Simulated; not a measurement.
Run report: CH5AlF2, molecular dynamics (part 1 of 5)

- system: CH5AlF2
- method: RKS BHLYP/6-31G*

It belongs to a series of runs on one base structure; here: dynamics from the highest image of the converged band. Figures and captions count atoms from 1; the log counts them from 0 in places.

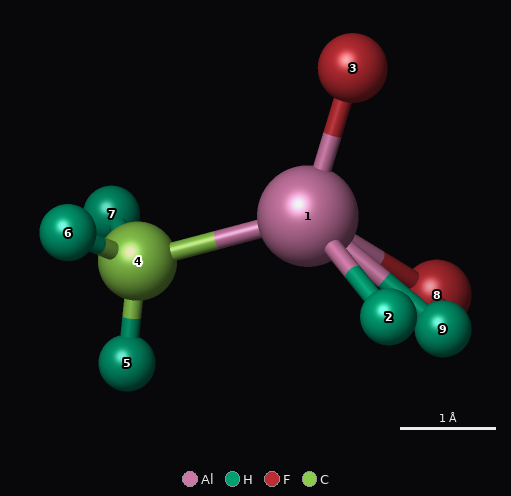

Figure 1. The input geometry (ball-and-stick view, seen at a tilt; atoms are numbered from 1 in the order of the input). Sticks mark near contacts. Bond lengths as drawn: Al–C 1.93 Å, Al–F 1.64 to 1.89 Å, Al–H 1.70 to 1.85 Å, C–H 1.09 Å and F–H 1.06 Å.

## Input
```yaml
crystal:
  periodic: [false, false, false]
  atoms:
    - { symbol: Al, position_ang: [-0.054205, -0.160994, 0.034234] }
    - { symbol: H, position_ang: [-0.113605, -0.118182, 1.732891] }
    - { symbol: F, position_ang: [1.378867, 0.419845, -0.52624] }
    - { symbol: C, position_ang: [-1.704988, 0.00792, -0.955757] }
    - { symbol: H, position_ang: [-2.536208, -0.479873, -0.449883] }
    - { symbol: H, position_ang: [-1.976754, 1.053141, -1.096203] }
    - { symbol: H, position_ang: [-1.617466, -0.434568, -1.947076] }
    - { symbol: F, position_ang: [0.28387, -1.912992, 0.665115] }
    - { symbol: H, position_ang: [0.145087, -1.272796, 1.504219] }
basis:
  gaussian: { orbitals: "6-31G*" }
hamiltonian:
  xc: { name: BHLYP }
md:
  timestep: 0.5
  n_steps: 200
  ensemble: nve
  temperature: 100.0
  initial_velocities: maxwell_boltzmann
  seed: 7686
```

Machine: 1 thread of Arm Neoverse V2, 24 GiB of memory available, shared host.

Launched with:
```bash
dft run input.yaml --threads 1 --pin off --max-ram 2048MiB --backend cpu --events-out ev --progress --plain --runs-dir out
```

## What the program printed
```
Engine: dft, aarch64-unknown-linux-gnu
Functional definition: BHLYP
  parameter a = 0.5
  exchange = (1 - a)*b88_x + a*exact_x
  correlation = lyp_c
773 factors; integrals over basis functions are off by at most 4.3e-4 eV
mean field evaluation 1: about -13143.4201 eV, gradient 5.0e1 eV
mean field evaluation 2: about -13143.6822 eV, gradient 5.1e1 eV
mean field evaluation 4: about -13148.0115 eV, gradient 1.4e0 eV
mean field evaluation 8: about -13148.0426 eV, gradient 2.3e-2 eV
mean field -13148.04255933 eV, -483.1816519921 hartree, gradient 1.4e-5 eV, S^2 0.000000; 0 other end points of the search recorded, 0 dependent functions left out
the calculation of the forces begins
reference -13148.04273053 eV, -483.1816582834 hartree; 21, 21 occupied and 53, 53 virtual orbitals, 773 factors
md step     0: t =     0.00 fs  T =   100.0 K  F+E_penalty+E_count = -13148.04255933 eV  E_kin = 0.090482 eV  conserved = -13147.95207733 eV  (24 SCF iters)
these checks for a lower state are left out or cut short: starts, cluster_reference, orbital_swaps, neighbouring_geometries, increment
773 factors; integrals over basis functions are off by at most 4.3e-4 eV
mean field evaluation 16: about -13148.0406 eV, gradient 5.1e-1 eV
mean field -13148.04161251 eV, -483.1816171970 hartree, gradient 9.1e-6 eV, S^2 0.000000; 0 other end points of the search recorded, 0 dependent functions left out
the calculation of the forces begins
reference -13148.04178376 eV, -483.1816234903 hartree; 21, 21 occupied and 53, 53 virtual orbitals, 773 factors
md step     1: t =     0.50 fs  T =    99.0 K  F+E_penalty+E_count = -13148.04161251 eV  E_kin = 0.089551 eV  conserved = -13147.95206140 eV  (24 SCF iters)
[... from here on the SCF iterations and repeated set-up lines of each step are left out, up to the last step ...]
md step     2: t =     1.00 fs  T =    96.7 K  F+E_penalty+E_count = -13148.03952784 eV  E_kin = 0.087503 eV  conserved = -13147.95202481 eV  (24 SCF iters)
md step     3: t =     1.50 fs  T =    93.8 K  F+E_penalty+E_count = -13148.03687745 eV  E_kin = 0.084898 eV  conserved = -13147.95197958 eV  (23 SCF iters)
md step     4: t =     2.00 fs  T =    91.1 K  F+E_penalty+E_count = -13148.03437449 eV  E_kin = 0.082436 eV  conserved = -13147.95193849 eV  (23 SCF iters)
md step     5: t =     2.50 fs  T =    89.3 K  F+E_penalty+E_count = -13148.03266952 eV  E_kin = 0.080758 eV  conserved = -13147.95191186 eV  (23 SCF iters)
md step     6: t =     3.00 fs  T =    88.7 K  F+E_penalty+E_count = -13148.03218548 eV  E_kin = 0.080280 eV  conserved = -13147.95190520 eV  (23 SCF iters)
md step     7: t =     3.50 fs  T =    89.6 K  F+E_penalty+E_count = -13148.03302923 eV  E_kin = 0.081111 eV  conserved = -13147.95191812 eV  (23 SCF iters)
md step     8: t =     4.00 fs  T =    91.8 K  F+E_penalty+E_count = -13148.03499751 eV  E_kin = 0.083053 eV  conserved = -13147.95194438 eV  (24 SCF iters)
md step     9: t =     4.50 fs  T =    94.7 K  F+E_penalty+E_count = -13148.03767697 eV  E_kin = 0.085704 eV  conserved = -13147.95197305 eV  (24 SCF iters)
md step    10: t =     5.00 fs  T =    98.0 K  F+E_penalty+E_count = -13148.04061884 eV  E_kin = 0.088628 eV  conserved = -13147.95199074 eV  (24 SCF iters)
md step    11: t =     5.50 fs  T =   101.2 K  F+E_penalty+E_count = -13148.04354816 eV  E_kin = 0.091562 eV  conserved = -13147.95198577 eV  (24 SCF iters)
md step    12: t =     6.00 fs  T =   104.5 K  F+E_penalty+E_count = -13148.04654579 eV  E_kin = 0.094593 eV  conserved = -13147.95195261 eV  (23 SCF iters)
md step    13: t =     6.50 fs  T =   108.6 K  F+E_penalty+E_count = -13148.05013349 eV  E_kin = 0.098239 eV  conserved = -13147.95189455 eV  (24 SCF iters)
md step    14: t =     7.00 fs  T =   114.3 K  F+E_penalty+E_count = -13148.05521494 eV  E_kin = 0.103390 eV  conserved = -13147.95182501 eV  (30 SCF iters)
md step    15: t =     7.50 fs  T =   122.8 K  F+E_penalty+E_count = -13148.06287104 eV  E_kin = 0.111109 eV  conserved = -13147.95176218 eV  (30 SCF iters)
md step    16: t =     8.00 fs  T =   135.2 K  F+E_penalty+E_count = -13148.07408426 eV  E_kin = 0.122362 eV  conserved = -13147.95172181 eV  (29 SCF iters)
md step    17: t =     8.50 fs  T =   152.3 K  F+E_penalty+E_count = -13148.08950519 eV  E_kin = 0.137794 eV  conserved = -13147.95171079 eV  (29 SCF iters)
md step    18: t =     9.00 fs  T =   174.2 K  F+E_penalty+E_count = -13148.10935574 eV  E_kin = 0.157629 eV  conserved = -13147.95172716 eV  (29 SCF iters)
md step    19: t =     9.50 fs  T =   200.8 K  F+E_penalty+E_count = -13148.13347574 eV  E_kin = 0.181710 eV  conserved = -13147.95176609 eV  (24 SCF iters)
md step    20: t =    10.00 fs  T =   231.6 K  F+E_penalty+E_count = -13148.16142290 eV  E_kin = 0.209594 eV  conserved = -13147.95182872 eV  (29 SCF iters)
md step    21: t =    10.50 fs  T =   265.9 K  F+E_penalty+E_count = -13148.19249880 eV  E_kin = 0.240573 eV  conserved = -13147.95192599 eV  (29 SCF iters)
md step    22: t =    11.00 fs  T =   302.4 K  F+E_penalty+E_count = -13148.22564766 eV  E_kin = 0.273578 eV  conserved = -13147.95206955 eV  (28 SCF iters)
md step    23: t =    11.50 fs  T =   339.4 K  F+E_penalty+E_count = -13148.25936104 eV  E_kin = 0.307114 eV  conserved = -13147.95224692 eV  (29 SCF iters)
md step    24: t =    12.00 fs  T =   375.3 K  F+E_penalty+E_count = -13148.29194662 eV  E_kin = 0.339558 eV  conserved = -13147.95238857 eV  (29 SCF iters)
md step    25: t =    12.50 fs  T =   409.2 K  F+E_penalty+E_count = -13148.32258234 eV  E_kin = 0.370216 eV  conserved = -13147.95236606 eV  (29 SCF iters)
md step    26: t =    13.00 fs  T =   443.2 K  F+E_penalty+E_count = -13148.35305934 eV  E_kin = 0.400975 eV  conserved = -13147.95208432 eV  (29 SCF iters)
md step    27: t =    13.50 fs  T =   483.1 K  F+E_penalty+E_count = -13148.38880139 eV  E_kin = 0.437147 eV  conserved = -13147.95165398 eV  (29 SCF iters)
md step    28: t =    14.00 fs  T =   536.4 K  F+E_penalty+E_count = -13148.43682316 eV  E_kin = 0.485387 eV  conserved = -13147.95143620 eV  (29 SCF iters)
md step    29: t =    14.50 fs  T =   606.3 K  F+E_penalty+E_count = -13148.50036601 eV  E_kin = 0.548628 eV  conserved = -13147.95173760 eV  (29 SCF iters)
md step    30: t =    15.00 fs  T =   687.7 K  F+E_penalty+E_count = -13148.57466785 eV  E_kin = 0.622239 eV  conserved = -13147.95242924 eV  (29 SCF iters)
md step    31: t =    15.50 fs  T =   769.2 K  F+E_penalty+E_count = -13148.64898996 eV  E_kin = 0.695947 eV  conserved = -13147.95304330 eV  (28 SCF iters)
md step    32: t =    16.00 fs  T =   840.3 K  F+E_penalty+E_count = -13148.71352140 eV  E_kin = 0.760296 eV  conserved = -13147.95322495 eV  (29 SCF iters)
md step    33: t =    16.50 fs  T =   897.3 K  F+E_penalty+E_count = -13148.76485446 eV  E_kin = 0.811895 eV  conserved = -13147.95295918 eV  (28 SCF iters)
md step    34: t =    17.00 fs  T =   943.9 K  F+E_penalty+E_count = -13148.80652916 eV  E_kin = 0.854074 eV  conserved = -13147.95245513 eV  (29 SCF iters)
md step    35: t =    17.50 fs  T =   988.1 K  F+E_penalty+E_count = -13148.84601423 eV  E_kin = 0.894053 eV  conserved = -13147.95196125 eV  (29 SCF iters)
md step    36: t =    18.00 fs  T =  1038.0 K  F+E_penalty+E_count = -13148.89083593 eV  E_kin = 0.939162 eV  conserved = -13147.95167420 eV  (24 SCF iters)
md step    37: t =    18.50 fs  T =  1098.2 K  F+E_penalty+E_count = -13148.94539987 eV  E_kin = 0.993680 eV  conserved = -13147.95171939 eV  (29 SCF iters)
md step    38: t =    19.00 fs  T =  1168.0 K  F+E_penalty+E_count = -13149.00897688 eV  E_kin = 1.056839 eV  conserved = -13147.95213774 eV  (29 SCF iters)
md step    39: t =    19.50 fs  T =  1240.4 K  F+E_penalty+E_count = -13149.07516838 eV  E_kin = 1.122332 eV  conserved = -13147.95283669 eV  (29 SCF iters)
md step    40: t =    20.00 fs  T =  1304.2 K  F+E_penalty+E_count = -13149.13359967 eV  E_kin = 1.180081 eV  conserved = -13147.95351906 eV  (29 SCF iters)
md step    41: t =    20.50 fs  T =  1349.5 K  F+E_penalty+E_count = -13149.17474585 eV  E_kin = 1.221042 eV  conserved = -13147.95370348 eV  (29 SCF iters)
md step    42: t =    21.00 fs  T =  1374.9 K  F+E_penalty+E_count = -13149.19710771 eV  E_kin = 1.244049 eV  conserved = -13147.95305906 eV  (29 SCF iters)
md step    43: t =    21.50 fs  T =  1391.9 K  F+E_penalty+E_count = -13149.21138696 eV  E_kin = 1.259399 eV  conserved = -13147.95198749 eV  (28 SCF iters)
md step    44: t =    22.00 fs  T =  1417.1 K  F+E_penalty+E_count = -13149.23378744 eV  E_kin = 1.282221 eV  conserved = -13147.95156600 eV  (29 SCF iters)
md step    45: t =    22.50 fs  T =  1456.9 K  F+E_penalty+E_count = -13149.27049925 eV  E_kin = 1.318197 eV  conserved = -13147.95230248 eV  (29 SCF iters)
md step    46: t =    23.00 fs  T =  1500.0 K  F+E_penalty+E_count = -13149.31068062 eV  E_kin = 1.357256 eV  conserved = -13147.95342477 eV  (28 SCF iters)
md step    47: t =    23.50 fs  T =  1528.9 K  F+E_penalty+E_count = -13149.33729428 eV  E_kin = 1.383353 eV  conserved = -13147.95394164 eV  (29 SCF iters)
md step    48: t =    24.00 fs  T =  1534.1 K  F+E_penalty+E_count = -13149.34170313 eV  E_kin = 1.388040 eV  conserved = -13147.95366273 eV  (29 SCF iters)
md step    49: t =    24.50 fs  T =  1518.9 K  F+E_penalty+E_count = -13149.32735502 eV  E_kin = 1.374361 eV  conserved = -13147.95299417 eV  (29 SCF iters)
md step    50: t =    25.00 fs  T =  1494.1 K  F+E_penalty+E_count = -13149.30423166 eV  E_kin = 1.351853 eV  conserved = -13147.95237904 eV  (29 SCF iters)
md step    51: t =    25.50 fs  T =  1469.8 K  F+E_penalty+E_count = -13149.28197490 eV  E_kin = 1.329905 eV  conserved = -13147.95206996 eV  (28 SCF iters)
md step    52: t =    26.00 fs  T =  1451.6 K  F+E_penalty+E_count = -13149.26561906 eV  E_kin = 1.313468 eV  conserved = -13147.95215150 eV  (29 SCF iters)
md step    53: t =    26.50 fs  T =  1438.3 K  F+E_penalty+E_count = -13149.25403884 eV  E_kin = 1.301445 eV  conserved = -13147.95259360 eV  (24 SCF iters)
md step    54: t =    27.00 fs  T =  1422.7 K  F+E_penalty+E_count = -13149.24048162 eV  E_kin = 1.287246 eV  conserved = -13147.95323531 eV  (29 SCF iters)
md step    55: t =    27.50 fs  T =  1394.4 K  F+E_penalty+E_count = -13149.21538277 eV  E_kin = 1.261659 eV  conserved = -13147.95372378 eV  (28 SCF iters)
md step    56: t =    28.00 fs  T =  1346.7 K  F+E_penalty+E_count = -13149.17209999 eV  E_kin = 1.218531 eV  conserved = -13147.95356889 eV  (29 SCF iters)
md step    57: t =    28.50 fs  T =  1283.8 K  F+E_penalty+E_count = -13149.11416372 eV  E_kin = 1.161609 eV  conserved = -13147.95255517 eV  (29 SCF iters)
md step    58: t =    29.00 fs  T =  1222.7 K  F+E_penalty+E_count = -13149.05763321 eV  E_kin = 1.106321 eV  conserved = -13147.95131241 eV  (23 SCF iters)
md step    59: t =    29.50 fs  T =  1182.7 K  F+E_penalty+E_count = -13149.02115433 eV  E_kin = 1.070161 eV  conserved = -13147.95099362 eV  (22 SCF iters)
md step    60: t =    30.00 fs  T =  1168.9 K  F+E_penalty+E_count = -13149.00952784 eV  E_kin = 1.057675 eV  conserved = -13147.95185277 eV  (23 SCF iters)
md step    61: t =    30.50 fs  T =  1168.5 K  F+E_penalty+E_count = -13149.01020505 eV  E_kin = 1.057324 eV  conserved = -13147.95288068 eV  (29 SCF iters)
md step    62: t =    31.00 fs  T =  1165.2 K  F+E_penalty+E_count = -13149.00746718 eV  E_kin = 1.054312 eV  conserved = -13147.95315530 eV  (29 SCF iters)
md step    63: t =    31.50 fs  T =  1153.4 K  F+E_penalty+E_count = -13148.99624940 eV  E_kin = 1.043585 eV  conserved = -13147.95266415 eV  (29 SCF iters)
md step    64: t =    32.00 fs  T =  1139.9 K  F+E_penalty+E_count = -13148.98326349 eV  E_kin = 1.031366 eV  conserved = -13147.95189718 eV  (29 SCF iters)
md step    65: t =    32.50 fs  T =  1136.9 K  F+E_penalty+E_count = -13148.98002752 eV  E_kin = 1.028728 eV  conserved = -13147.95129999 eV  (22 SCF iters)
md step    66: t =    33.00 fs  T =  1154.6 K  F+E_penalty+E_count = -13148.99582378 eV  E_kin = 1.044715 eV  conserved = -13147.95110915 eV  (22 SCF iters)
md step    67: t =    33.50 fs  T =  1196.1 K  F+E_penalty+E_count = -13149.03365585 eV  E_kin = 1.082260 eV  conserved = -13147.95139583 eV  (22 SCF iters)
md step    68: t =    34.00 fs  T =  1256.5 K  F+E_penalty+E_count = -13149.08896561 eV  E_kin = 1.136862 eV  conserved = -13147.95210350 eV  (23 SCF iters)
md step    69: t =    34.50 fs  T =  1323.6 K  F+E_penalty+E_count = -13149.15066316 eV  E_kin = 1.197653 eV  conserved = -13147.95300982 eV  (29 SCF iters)
md step    70: t =    35.00 fs  T =  1382.9 K  F+E_penalty+E_count = -13149.20494832 eV  E_kin = 1.251276 eV  conserved = -13147.95367221 eV  (29 SCF iters)
md step    71: t =    35.50 fs  T =  1424.4 K  F+E_penalty+E_count = -13149.24235118 eV  E_kin = 1.288784 eV  conserved = -13147.95356674 eV  (29 SCF iters)
md step    72: t =    36.00 fs  T =  1450.7 K  F+E_penalty+E_count = -13149.26527613 eV  E_kin = 1.312649 eV  conserved = -13147.95262762 eV  (23 SCF iters)
md step    73: t =    36.50 fs  T =  1476.9 K  F+E_penalty+E_count = -13149.28803691 eV  E_kin = 1.336313 eV  conserved = -13147.95172406 eV  (29 SCF iters)
md step    74: t =    37.00 fs  T =  1516.1 K  F+E_penalty+E_count = -13149.32374116 eV  E_kin = 1.371821 eV  conserved = -13147.95191971 eV  (29 SCF iters)
md step    75: t =    37.50 fs  T =  1565.3 K  F+E_penalty+E_count = -13149.36935322 eV  E_kin = 1.416310 eV  conserved = -13147.95304332 eV  (29 SCF iters)
md step    76: t =    38.00 fs  T =  1607.1 K  F+E_penalty+E_count = -13149.40806496 eV  E_kin = 1.454129 eV  conserved = -13147.95393624 eV  (29 SCF iters)
md step    77: t =    38.50 fs  T =  1626.6 K  F+E_penalty+E_count = -13149.42574074 eV  E_kin = 1.471809 eV  conserved = -13147.95393152 eV  (27 SCF iters)
md step    78: t =    39.00 fs  T =  1622.5 K  F+E_penalty+E_count = -13149.42133302 eV  E_kin = 1.468072 eV  conserved = -13147.95326107 eV  (28 SCF iters)
md step    79: t =    39.50 fs  T =  1604.6 K  F+E_penalty+E_count = -13149.40431487 eV  E_kin = 1.451852 eV  conserved = -13147.95246237 eV  (28 SCF iters)
md step    80: t =    40.00 fs  T =  1585.7 K  F+E_penalty+E_count = -13149.38673333 eV  E_kin = 1.434811 eV  conserved = -13147.95192216 eV  (29 SCF iters)
md step    81: t =    40.50 fs  T =  1575.0 K  F+E_penalty+E_count = -13149.37693639 eV  E_kin = 1.425129 eV  conserved = -13147.95180748 eV  (23 SCF iters)
md step    82: t =    41.00 fs  T =  1574.4 K  F+E_penalty+E_count = -13149.37663767 eV  E_kin = 1.424506 eV  conserved = -13147.95213203 eV  (23 SCF iters)
md step    83: t =    41.50 fs  T =  1578.0 K  F+E_penalty+E_count = -13149.38061991 eV  E_kin = 1.427837 eV  conserved = -13147.95278304 eV  (29 SCF iters)
md step    84: t =    42.00 fs  T =  1575.2 K  F+E_penalty+E_count = -13149.37874870 eV  E_kin = 1.425281 eV  conserved = -13147.95346802 eV  (28 SCF iters)
md step    85: t =    42.50 fs  T =  1555.2 K  F+E_penalty+E_count = -13149.36089864 eV  E_kin = 1.407206 eV  conserved = -13147.95369281 eV  (29 SCF iters)
md step    86: t =    43.00 fs  T =  1515.8 K  F+E_penalty+E_count = -13149.32457778 eV  E_kin = 1.371545 eV  conserved = -13147.95303245 eV  (29 SCF iters)
md step    87: t =    43.50 fs  T =  1468.7 K  F+E_penalty+E_count = -13149.28065347 eV  E_kin = 1.328892 eV  conserved = -13147.95176193 eV  (29 SCF iters)
md step    88: t =    44.00 fs  T =  1433.8 K  F+E_penalty+E_count = -13149.24833227 eV  E_kin = 1.297310 eV  conserved = -13147.95102263 eV  (24 SCF iters)
md step    89: t =    44.50 fs  T =  1422.3 K  F+E_penalty+E_count = -13149.23848275 eV  E_kin = 1.286891 eV  conserved = -13147.95159198 eV  (24 SCF iters)
md step    90: t =    45.00 fs  T =  1425.7 K  F+E_penalty+E_count = -13149.24280986 eV  E_kin = 1.290017 eV  conserved = -13147.95279299 eV  (29 SCF iters)
md step    91: t =    45.50 fs  T =  1425.5 K  F+E_penalty+E_count = -13149.24325376 eV  E_kin = 1.289798 eV  conserved = -13147.95345611 eV  (29 SCF iters)
md step    92: t =    46.00 fs  T =  1409.9 K  F+E_penalty+E_count = -13149.22896508 eV  E_kin = 1.275733 eV  conserved = -13147.95323224 eV  (29 SCF iters)
md step    93: t =    46.50 fs  T =  1381.3 K  F+E_penalty+E_count = -13149.20237743 eV  E_kin = 1.249860 eV  conserved = -13147.95251789 eV  (28 SCF iters)
md step    94: t =    47.00 fs  T =  1350.7 K  F+E_penalty+E_count = -13149.17397523 eV  E_kin = 1.222161 eV  conserved = -13147.95181407 eV  (23 SCF iters)
md step    95: t =    47.50 fs  T =  1329.8 K  F+E_penalty+E_count = -13149.15461269 eV  E_kin = 1.203188 eV  conserved = -13147.95142515 eV  (24 SCF iters)
md step    96: t =    48.00 fs  T =  1325.1 K  F+E_penalty+E_count = -13149.15041778 eV  E_kin = 1.198948 eV  conserved = -13147.95146993 eV  (24 SCF iters)
md step    97: t =    48.50 fs  T =  1335.9 K  F+E_penalty+E_count = -13149.16066696 eV  E_kin = 1.208726 eV  conserved = -13147.95194057 eV  (24 SCF iters)
md step    98: t =    49.00 fs  T =  1354.2 K  F+E_penalty+E_count = -13149.17795985 eV  E_kin = 1.225274 eV  conserved = -13147.95268602 eV  (23 SCF iters)
md step    99: t =    49.50 fs  T =  1367.8 K  F+E_penalty+E_count = -13149.19092481 eV  E_kin = 1.237587 eV  conserved = -13147.95333757 eV  (29 SCF iters)
md step   100: t =    50.00 fs  T =  1367.0 K  F+E_penalty+E_count = -13149.19024054 eV  E_kin = 1.236880 eV  conserved = -13147.95336102 eV  (29 SCF iters)
md step   101: t =    50.50 fs  T =  1352.8 K  F+E_penalty+E_count = -13149.17657722 eV  E_kin = 1.224082 eV  conserved = -13147.95249543 eV  (29 SCF iters)
md step   102: t =    51.00 fs  T =  1339.7 K  F+E_penalty+E_count = -13149.16358551 eV  E_kin = 1.212206 eV  conserved = -13147.95137917 eV  (24 SCF iters)
md step   103: t =    51.50 fs  T =  1344.6 K  F+E_penalty+E_count = -13149.16781526 eV  E_kin = 1.216608 eV  conserved = -13147.95120689 eV  (24 SCF iters)
md step   104: t =    52.00 fs  T =  1369.9 K  F+E_penalty+E_count = -13149.19172860 eV  E_kin = 1.239516 eV  conserved = -13147.95221257 eV  (23 SCF iters)
md step   105: t =    52.50 fs  T =  1400.5 K  F+E_penalty+E_count = -13149.22048109 eV  E_kin = 1.267160 eV  conserved = -13147.95332086 eV  (28 SCF iters)
md step   106: t =    53.00 fs  T =  1418.4 K  F+E_penalty+E_count = -13149.23702314 eV  E_kin = 1.283423 eV  conserved = -13147.95359973 eV  (29 SCF iters)
md step   107: t =    53.50 fs  T =  1418.0 K  F+E_penalty+E_count = -13149.23612094 eV  E_kin = 1.283039 eV  conserved = -13147.95308158 eV  (29 SCF iters)
md step   108: t =    54.00 fs  T =  1406.4 K  F+E_penalty+E_count = -13149.22486593 eV  E_kin = 1.272572 eV  conserved = -13147.95229386 eV  (24 SCF iters)
md step   109: t =    54.50 fs  T =  1396.3 K  F+E_penalty+E_count = -13149.21511808 eV  E_kin = 1.263427 eV  conserved = -13147.95169151 eV  (24 SCF iters)
md step   110: t =    55.00 fs  T =  1397.8 K  F+E_penalty+E_count = -13149.21627590 eV  E_kin = 1.264773 eV  conserved = -13147.95150328 eV  (24 SCF iters)
md step   111: t =    55.50 fs  T =  1414.1 K  F+E_penalty+E_count = -13149.23133084 eV  E_kin = 1.279544 eV  conserved = -13147.95178714 eV  (24 SCF iters)
```

The BHLYP/6-31G* dynamics run behind this (9 atoms in its input) took 8.3 min on one thread of Arm Neoverse V2. The machine was shared with other jobs. The program was a development build.
